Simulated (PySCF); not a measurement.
# C₆H₁₂O₂Si (SMILES CC(C)=C(C)[SiH2]OC=O): what the fields show

```tsv
atom	x (Å)	y (Å)	z (Å)
C	-2.1113	-1.2093	-0.1569
C	-1.3528	0.0731	-0.0302
C	-2.1865	1.3114	-0.1982
C	-0.0375	0.1382	0.2215
C	0.6313	1.4850	0.3424
Si	1.0293	-1.4033	0.4039
O	2.5536	-0.9597	0.9488
C	3.4926	-0.4262	0.2178
O	3.4314	-0.1891	-0.9515
H	-2.9090	-1.2394	0.5856
H	-1.4713	-2.0737	-0.0177
H	-2.5771	-1.2706	-1.1403
H	-3.2082	1.0586	-0.4684
H	-2.2077	1.8893	0.7263
H	-1.7681	1.9541	-0.9718
H	1.6503	1.3925	0.7072
H	0.0829	2.1309	1.0274
H	0.6691	1.9812	-0.6280
H	0.6967	-2.2557	1.5442
H	1.1920	-2.1565	-0.8376
H	4.3914	-0.2139	0.8298
```

Geometry: GFN2-xTB.

All numbers below come from PBE0/pcSseg-1, SCF density, gas phase, non-relativistic in PySCF.

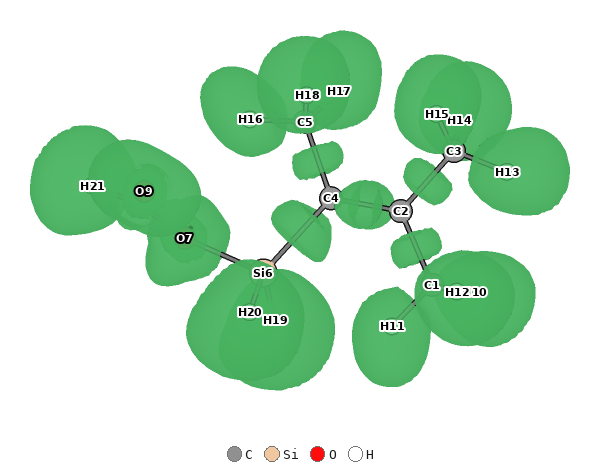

Figure 1. Isosurface of the ELF at 0.75 (green), seen across its widest extent. Core shells and regions of very low density are left out.

Identify the bonds, lone pairs and shells in this picture.

The surface consists of four regions between bonded C–C atoms (shared pairs), one region between bonded C–Si atoms (shared pairs), twelve regions around hydrogen nuclei and two regions on O in which the atom's valence shell and bonds are merged. Along the contacts the grid gives the following. C–O (1.19 Å): the ELF peaks at about 0.85 between the atoms: a short, multiple covalent bond. C–C (1.34 Å): the ELF peaks at about 0.95 between the atoms (a multiple bond).

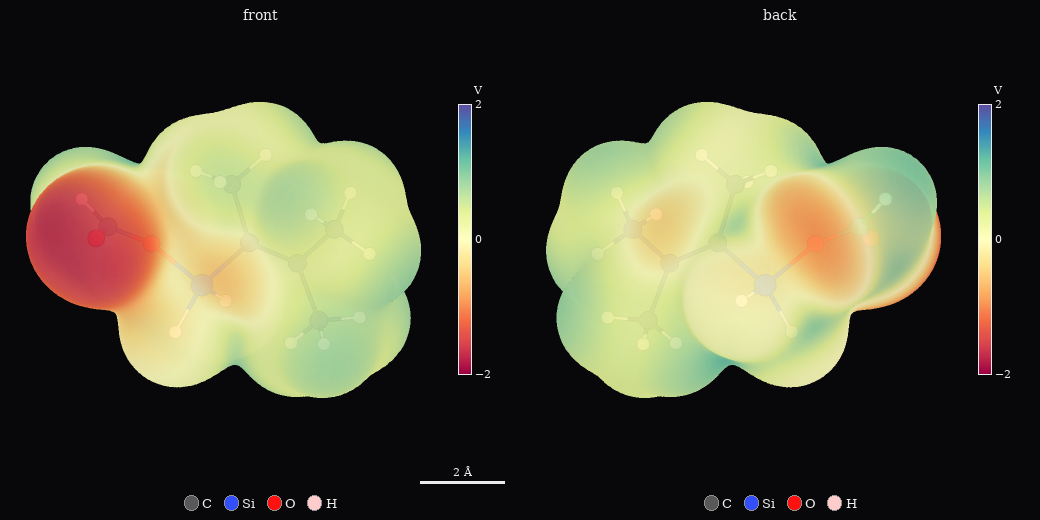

Figure 2. The molecular electrostatic potential painted on the density surface at 0.002 e/bohr³, seen from the front and from behind; red is negative and blue positive.

Which sites attract a positive test charge, and which a negative one?

A positive charge is drawn to the negative regions and a negative charge to the positive ones. The most negative region (about −1.7 V) lies over O9, the most positive (about +1.1 V) over Si6, C8, H11 and H21. O9 is a likely acceptor of a hydrogen bond.

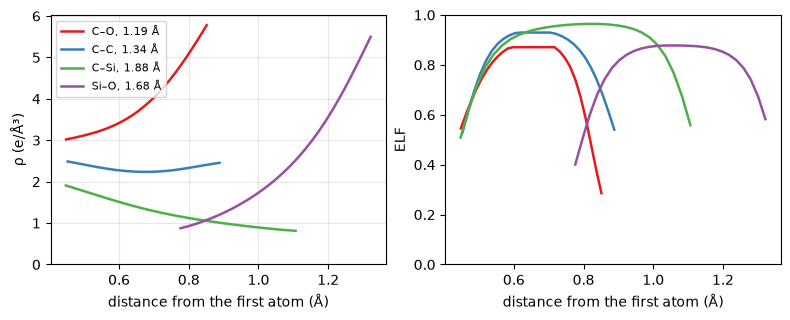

Figure 3. Total electron density and ELF along straight lines between neighbouring atoms. The curves leave out the atomic cores.

What kind of bonding do the profiles show?

C–O (1.19 Å): the density is about 3.4 e/Å³ at the midpoint; the ELF peaks at about 0.85 between the atoms; a multiple bond.
C–C (1.34 Å): ρ at the midpoint is about 2.2 e/Å³; the ELF peaks at about 0.95 between the atoms (a short, multiple covalent bond).
C–Si (1.88 Å): ρ at the midpoint is about 0.95 e/Å³; the ELF peaks at about 0.95 between the atoms, as expected for localised, covalent bonding.
Si–O (1.68 Å): the density is about 1 e/Å³ at the midpoint; the ELF peaks at about 0.90 between the atoms (a shared but strongly polarised pair).

Run time: the PBE0/pcSseg-1 NMR shielding run behind this (21 atoms in its input) took 1.7 min (wall time) on one thread of Arm Neoverse N1, with a peak memory of 1 GiB. The host was shared, so the time is rough.
